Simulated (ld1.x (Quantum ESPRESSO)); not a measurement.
# Ho: a PAW potential and its near relatives

One potential is built and tested. Then a few of its settings are changed, to learn what that costs or gains.

Program: ld1.x (Quantum ESPRESSO) 7.5. Reference atom: PBE, scalar-relativistic, spherical and spin-unpolarised. All values are calculated.

3 further runs of the same task are left out: 3 set aside as unsound or not needed.

### 1 Settings

Typed settings, in words:

```json
{
 "element": "holmium (Ho, Z = 67)",
 "type": "PAW",
 "frozen core": "[Kr] 4d10",
 "valence charge": "21",
 "reference configuration": "4f11 5s2 5p6 5d0 6s2 6p0",
 "partial waves": "5s (bound): rcut 2.40, rcutus 2.60 bohr; 6s (bound): rcut 2.40, rcutus 2.60 bohr; 5p (bound): rcut 1.48, rcutus 1.56 bohr; 6p (bound, empty): rcut 1.48, rcutus 1.56 bohr; 5d (bound, empty): rcut 2.65, rcutus 2.85 bohr; 5d channel at 5.15 Ry: rcut 2.65, rcutus 2.85 bohr; 4f (bound): rcut 0.95, rcutus 1.25 bohr; 4f channel at 0.45 Ry: rcut 0.95, rcutus 1.25 bohr",
 "local potential": "all-electron potential smoothed inside 2.05 bohr (lloc = -2)",
 "core correction": "Bessel-smoothed model core inside 0.95 bohr",
 "augmentation charge": "BG, radius 0.85 bohr"
}
```

The nodes and maxima of the atom's own shells, from an earlier all-electron run, set the scale for the radii.

All-electron outer shells of the reference configuration (PBE, scalar-relativistic, ld1.x):

| shell | level (eV) | outermost node (bohr) | outermost maximum (bohr) |
| --- | --- | --- | --- |
| 4p | -302.99 | 0.27 | 0.51 |
| 4d | -159.15 | 0.25 | 0.53 |
| 5s | -50.38 | 0.61 | 1.14 |
| 5p | -25.87 | 0.66 | 1.29 |
| 6s | -3.79 | 1.55 | 3.43 |
| 4f | -3.14 | – | 0.53 |
| 6p | -1.15 | 1.90 | 4.75 |
| 5d | -1.04 | 0.75 | 2.11 |

### 2 Generation of the first potential

File Ho.in:

```
 &input
   title='Ho', zed=67., rel=1, dft='PBE', iswitch=3,
   config='[Xe] 4f11 5d0 6s2 6p0',
   nld=4, rlderiv=3.10, eminld=-6.0, emaxld=5.0, deld=0.02
 /
 &inputp
   pseudotype=3, lpaw=.true., tm=.true., lloc=-2, rcloc=2.05,
   nlcc=.true., new_core_ps=.true., rcore=0.95,
   which_augfun='BG', rmatch_augfun=0.85,
   file_pseudopw='Ho.UPF', file_wfcaegen='ae.wfc', file_wfcncgen='nc.wfc', file_beta='beta', file_chi='chi', file_wfcusgen='us.wfc'
 /
8
5S  1  0   2.00   0.00  2.40  2.60  0.0
6S  2  0   2.00   0.00  2.40  2.60  0.0
5P  2  1   6.00   0.00  1.48  1.56  0.0
6P  3  1   0.00   0.00  1.48  1.56  0.0
5D  3  2   0.00   0.00  2.65  2.85  0.0
5D  3  2   0.00   5.15  2.65  2.85  0.0
4F  4  3  11.00   0.00  0.95  1.25  0.0
4F  4  3   0.00   0.45  0.95  1.25  0.0
 &test
   configts(1)='4f11 5s2 5p6 5d0 6s2 6p0'
 /
```

Run with:

```bash
$ ld1.x < Ho.in > Ho.out
```

The output, Ho.out (without the banner and most projector matrices):

```text
     Program LD1 v.7.5
     --------------------------- All-electron run ----------------------------

     Ho
     scalar relativistic calculation

     atomic number is 67.00
     dft =PBE   lsd =0 sic =0 latt =0  beta=0.20 tr2=1.0E-14
     Exchange-correlation= PBE
                           (   1   4   3   4   0   0   0)
     mesh =1265 r(mesh) =  99.01857 a.u. xmin = -7.00 dx = 0.01250
     1 Ry =  13.60569312 eV, c = 137.03599908

     n l     nl                  e(Ry)          e(Ha)          e(eV)
     1 0     1S 1( 2.00)     -4079.2450     -2039.6225    -55500.9551
     2 0     2S 1( 2.00)      -682.3114      -341.1557     -9283.3201
     2 1     2P 1( 6.00)      -604.4129      -302.2064     -8223.4560
     3 0     3S 1( 2.00)      -152.3901       -76.1951     -2073.3734
     3 1     3P 1( 6.00)      -128.5900       -64.2950     -1749.5567
     4 0     4S 1( 2.00)       -30.0998       -15.0499      -409.5280
     4 1     4P 1( 6.00)       -22.2694       -11.1347      -302.9907
     3 2     3D 1(10.00)       -98.4148       -49.2074     -1339.0017
     5 0     5S 1( 2.00)        -3.7025        -1.8513       -50.3753
     5 1     5P 1( 6.00)        -1.9011        -0.9505       -25.8656
     4 2     4D 1(10.00)       -11.6975        -5.8488      -159.1532
     4 3     4F 1(11.00)        -0.2309        -0.1155        -3.1421
     5 2     5D 1( 0.00)        -0.0766        -0.0383        -1.0416
     6 0     6S 1( 2.00)        -0.2784        -0.1392        -3.7880
     6 1     6P 1( 0.00)        -0.0843        -0.0421        -1.1463

     final scf error:  9.4E-15 reached in  24 iterations

     Etot =  -25232.704068 Ry,  -12616.352034 Ha, -343308.428208 eV

     Ekin =   27292.082600 Ry,   13646.041300 Ha,  371327.700541 eV
     Encl =  -61840.447780 Ry,  -30920.223890 Ha, -841382.155079 eV
     Eh   =    9856.161961 Ry,    4928.080980 Ha,  134099.915006 eV
     Exc  =    -540.500848 Ry,    -270.250424 Ha,   -7353.888677 eV

     normalization and overlap integrals

     s(1S/1S) =  1.000000  <r> =   0.0207  <r2> =    0.0006  r(max) =   0.0132
     s(2S/2S) =  1.000000  <r> =   0.0881  <r2> =    0.0092  r(max) =   0.0749
     s(2P/2P) =  1.000000  <r> =   0.0781  <r2> =    0.0074  r(max) =   0.0605
     s(3S/3S) =  1.000000  <r> =   0.2298  <r2> =    0.0604  r(max) =   0.2113
     s(3P/3P) =  1.000000  <r> =   0.2289  <r2> =    0.0607  r(max) =   0.2086
     s(4S/4S) =  1.000000  <r> =   0.5188  <r2> =    0.3038  r(max) =   0.4821
     s(4P/4P) =  1.000000  <r> =   0.5501  <r2> =    0.3443  r(max) =   0.5068
     s(3D/3D) =  1.000000  <r> =   0.2079  <r2> =    0.0507  r(max) =   0.1687
     s(5S/5S) =  1.000000  <r> =   1.2768  <r2> =    1.8375  r(max) =   1.1420
     s(5P/5P) =  1.000000  <r> =   1.5214  <r2> =    2.6430  r(max) =   1.2941
     s(4D/4D) =  1.000000  <r> =   0.5964  <r2> =    0.4131  r(max) =   0.5261
     s(4F/4F) =  1.000001  <r> =   0.8561  <r2> =    1.0316  r(max) =   0.5261
     s(5D/5D) =  1.000000  <r> =   3.5967  <r2> =   16.9538  r(max) =   2.1071
     s(6S/6S) =  1.000000  <r> =   4.0657  <r2> =   18.8738  r(max) =   3.4308
     s(6P/6P) =  1.000000  <r> =   5.9222  <r2> =   40.6555  r(max) =   4.7484

     ------------------------ End of All-electron run ------------------------

     --------------------- Generating PAW atomic setup --------------------

      Generating local potential from pseudized AE potential:
      Matching radius rcloc =   2.0500
      Enforcing V''(0)=0 (lloc=-2)

      Local pseudo, rcloc= 2.055 Estimated cut-off energy=     7.65 Ry

      Computing core charge for nlcc:

       r > 0.96 : true rho core
      Core charge pseudized with two Bessel functions
      Integrated core pseudo-charge :  17.93
      Wfc-us  5S rcutus= 2.574  Estimated cut-off energy=     8.76 Ry
      Wfc-us  6S rcutus= 2.574  Estimated cut-off energy=    17.85 Ry
      Wfc-us  5P rcutus= 1.561  Estimated cut-off energy=    32.15 Ry
      Wfc-us  6P rcutus= 1.561  Estimated cut-off energy=    36.86 Ry
      Wfc-us  5D rcutus= 2.844  Estimated cut-off energy=    13.91 Ry
      Wfc-us  5D rcutus= 2.844  Estimated cut-off energy=    17.34 Ry
      Wfc-us  4F rcutus= 1.246  Estimated cut-off energy=   102.01 Ry
      Wfc-us  4F rcutus= 1.246  Estimated cut-off energy=   111.55 Ry

     Required augmentation: BG   radius:    0.850000
     Message from routine us2paw:
     WARNING: using Bloechl style augmentation functions is not a good idea, as analytical overlap are not implemented in pwscf: use BESSEL or GAUSS instead.
     Message from routine us2paw:
     WARNING: using Bloechl style augmentation functions is not a good idea, as analytical overlap are not implemented in pwscf: use BESSEL or GAUSS instead.
     Message from routine us2paw:
     WARNING: using Bloechl style augmentation functions is not a good idea, as analytical overlap are not implemented in pwscf: use BESSEL or GAUSS instead.
     Message from routine us2paw:
     WARNING: using Bloechl style augmentation functions is not a good idea, as analytical overlap are not implemented in pwscf: use BESSEL or GAUSS instead.
     [... 1 repeated line left out ...]
     WARNING: using Bloechl style augmentation functions is not a good idea, as analytical overlap are not implemented in pwscf: use BESSEL or GAUSS instead.
     [... 1 repeated line left out ...]
     WARNING: using Bloechl style augmentation functions is not a good idea, as analytical overlap are not implemented in pwscf: use BESSEL or GAUSS instead.
     [... 1 repeated line left out ...]
     WARNING: using Bloechl style augmentation functions is not a good idea, as analytical overlap are not implemented in pwscf: use BESSEL or GAUSS instead.
     [... 1 repeated line left out ...]
     WARNING: using Bloechl style augmentation functions is not a good idea, as analytical overlap are not implemented in pwscf: use BESSEL or GAUSS instead.
     [... 1 repeated line left out ...]
     WARNING: using Bloechl style augmentation functions is not a good idea, as analytical overlap are not implemented in pwscf: use BESSEL or GAUSS instead.
     [... 1 repeated line left out ...]
     WARNING: using Bloechl style augmentation functions is not a good idea, as analytical overlap are not implemented in pwscf: use BESSEL or GAUSS instead.
     [... 1 repeated line left out ...]
     WARNING: using Bloechl style augmentation functions is not a good idea, as analytical overlap are not implemented in pwscf: use BESSEL or GAUSS instead.
     [... 1 repeated line left out ...]
     WARNING: using Bloechl style augmentation functions is not a good idea, as analytical overlap are not implemented in pwscf: use BESSEL or GAUSS instead.
     [... 1 repeated line left out ...]
     WARNING: using Bloechl style augmentation functions is not a good idea, as analytical overlap are not implemented in pwscf: use BESSEL or GAUSS instead.
     [... 1 repeated line left out ...]
     WARNING: using Bloechl style augmentation functions is not a good idea, as analytical overlap are not implemented in pwscf: use BESSEL or GAUSS instead.
     [... 1 repeated line left out ...]
     WARNING: using Bloechl style augmentation functions is not a good idea, as analytical overlap are not implemented in pwscf: use BESSEL or GAUSS instead.
     [... 1 repeated line left out ...]
     WARNING: using Bloechl style augmentation functions is not a good idea, as analytical overlap are not implemented in pwscf: use BESSEL or GAUSS instead.
     [... 1 repeated line left out ...]
     WARNING: using Bloechl style augmentation functions is not a good idea, as analytical overlap are not implemented in pwscf: use BESSEL or GAUSS instead.
     [... 1 repeated line left out ...]
     WARNING: using Bloechl style augmentation functions is not a good idea, as analytical overlap are not implemented in pwscf: use BESSEL or GAUSS instead.
     [... 1 repeated line left out ...]
     WARNING: using Bloechl style augmentation functions is not a good idea, as analytical overlap are not implemented in pwscf: use BESSEL or GAUSS instead.
     [... 1 repeated line left out ...]
     WARNING: using Bloechl style augmentation functions is not a good idea, as analytical overlap are not implemented in pwscf: use BESSEL or GAUSS instead.
     [... 1 repeated line left out ...]
     WARNING: using Bloechl style augmentation functions is not a good idea, as analytical overlap are not implemented in pwscf: use BESSEL or GAUSS instead.
     [... 1 repeated line left out ...]
     WARNING: using Bloechl style augmentation functions is not a good idea, as analytical overlap are not implemented in pwscf: use BESSEL or GAUSS instead.
     [... 1 repeated line left out ...]
     WARNING: using Bloechl style augmentation functions is not a good idea, as analytical overlap are not implemented in pwscf: use BESSEL or GAUSS instead.
     [... 1 repeated line left out ...]
     WARNING: using Bloechl style augmentation functions is not a good idea, as analytical overlap are not implemented in pwscf: use BESSEL or GAUSS instead.
     [... 1 repeated line left out ...]
     WARNING: using Bloechl style augmentation functions is not a good idea, as analytical overlap are not implemented in pwscf: use BESSEL or GAUSS instead.
     [... 1 repeated line left out ...]
     WARNING: using Bloechl style augmentation functions is not a good idea, as analytical overlap are not implemented in pwscf: use BESSEL or GAUSS instead.
     [... 1 repeated line left out ...]
     WARNING: using Bloechl style augmentation functions is not a good idea, as analytical overlap are not implemented in pwscf: use BESSEL or GAUSS instead.
     [... 1 repeated line left out ...]
     WARNING: using Bloechl style augmentation functions is not a good idea, as analytical overlap are not implemented in pwscf: use BESSEL or GAUSS instead.
     [... 1 repeated line left out ...]
     WARNING: using Bloechl style augmentation functions is not a good idea, as analytical overlap are not implemented in pwscf: use BESSEL or GAUSS instead.
     Gaussians generated with zeta:    45.761246

     Estimated PAW energy = -829.597169 Ryd

     The PAW screened D coefficients
    -1.21901     1.11952     0.00000     0.00000     0.00000     0.00000
     0.00000     0.00000
     1.11952     0.60430     0.00000     0.00000     0.00000     0.00000
     0.00000     0.00000
     0.00000     0.00000    -0.83501    -0.16793     0.00000     0.00000
     0.00000     0.00000
     0.00000     0.00000    -0.16793    -0.03465     0.00000     0.00000
     0.00000     0.00000
     0.00000     0.00000     0.00000     0.00000    -0.08678     0.04856
     0.00000     0.00000
     0.00000     0.00000     0.00000     0.00000     0.04856     0.67791
     0.00000     0.00000
     0.00000     0.00000     0.00000     0.00000     0.00000     0.00000
    -5.53193    -2.80798
     0.00000     0.00000     0.00000     0.00000     0.00000     0.00000
    -2.80798    -1.44013

     The PAW descreened D coefficients (US)
     5.94357   -12.63192     0.00000     0.00000     0.00000     0.00000
     0.00000     0.00000
   -12.63192   -13.92103     0.00000     0.00000     0.00000     0.00000
     0.00000     0.00000
     0.00000     0.00000    -7.16842    -1.49119     0.00000     0.00000
     0.00000     0.00000
     0.00000     0.00000    -1.49119    -0.31198     0.00000     0.00000
     0.00000     0.00000
     0.00000     0.00000     0.00000     0.00000     2.55174     5.59282
     0.00000     0.00000
     0.00000     0.00000     0.00000     0.00000     5.59282     3.71800
     0.00000     0.00000
     0.00000     0.00000     0.00000     0.00000     0.00000     0.00000
    10.74283     6.65522
     0.00000     0.00000     0.00000     0.00000     0.00000     0.00000
     6.65522     4.06479

     ------------------- End of pseudopotential generation -------------------

     [... the all-electron block is printed once more ...]


     Computing logarithmic derivative in   3.08508
     Computing logarithmic derivative in   3.08508
     Computing the partial wave expansion
     R is outside the sphere for l=    0 j= 0.00
     R is outside the sphere for l=    0 j= 0.00
     R is outside the sphere for l=    1 j= 0.00
     R is outside the sphere for l=    1 j= 0.00
     R is outside the sphere for l=    2 j= 0.00
     R is outside the sphere for l=    2 j= 0.00
     R is outside the sphere for l=    3 j= 0.00
     R is outside the sphere for l=    3 j= 0.00

     ---------------------- Testing the pseudopotential ----------------------

     Ho
     scalar relativistic calculation

     atomic number is 67.00   valence charge is 21.00
     dft = SLA  PW   PBX  PBC   lsd =0 sic =0 latt =0  beta=0.20 tr2=1.0E-14
     mesh =1265 r(mesh) =  99.01857 xmin = -7.00 dx = 0.01250

     n l     nl             e AE (Ry)        e PS (Ry)    De AE-PS (Ry)
     4 3     4F   1(11.00)       -0.23094       -0.23258        0.00164
     1 0     5S   1( 2.00)       -3.70252       -3.70407        0.00155
     2 1     5P   1( 6.00)       -1.90109       -1.90188        0.00079
     3 2     5D   1( 0.00)       -0.07655       -0.07726        0.00070
     2 0     6S   1( 2.00)       -0.27842       -0.27829       -0.00012
     3 1     6P   1( 0.00)       -0.08425       -0.08454        0.00028

     eps = 9.7E-15  iter = 25

     Etot =  -25232.704068 Ry,  -12616.352034 Ha, -343308.428208 eV
     Etotps =  -829.597193 Ry,    -414.798597 Ha,  -11287.244827 eV

     Ekin =     636.440756 Ry,     318.220378 Ha,    8659.217622 eV
     Encl =   -1251.882094 Ry,    -625.941047 Ha,  -17032.723600 eV
     Ehrt =     326.343958 Ry,     163.171979 Ha,    4440.135747 eV
     Ecxc =    -540.499814 Ry,    -270.249907 Ha,   -7353.874597 eV
     (Ecc =     -56.670223 Ry,     -28.335111 Ha,    -771.037658 eV)

     ---------------------- End of pseudopotential test ----------------------
```

It took 5.6 s on 1 thread, shared host. (Generation and the later configuration tests together.)

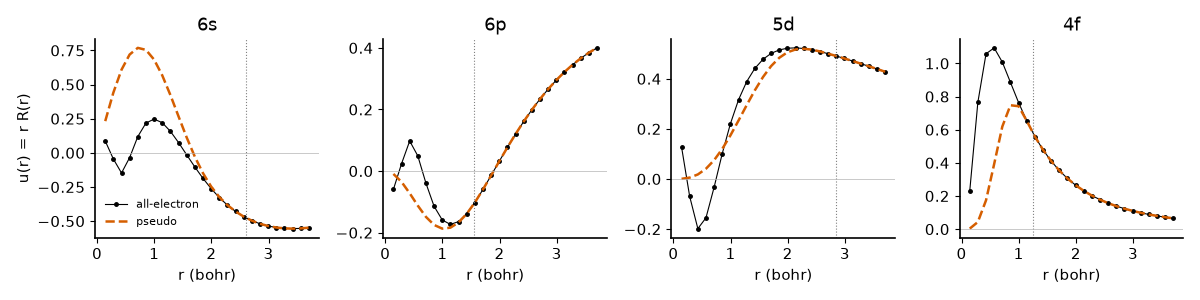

Bound waves of the atom and their pseudo partners (6s, 6p, 5d, 4f), with the matching radii dotted. The curves join 26 sampled radii, too few to resolve the innermost nodes.

[end of part 1 of 3]
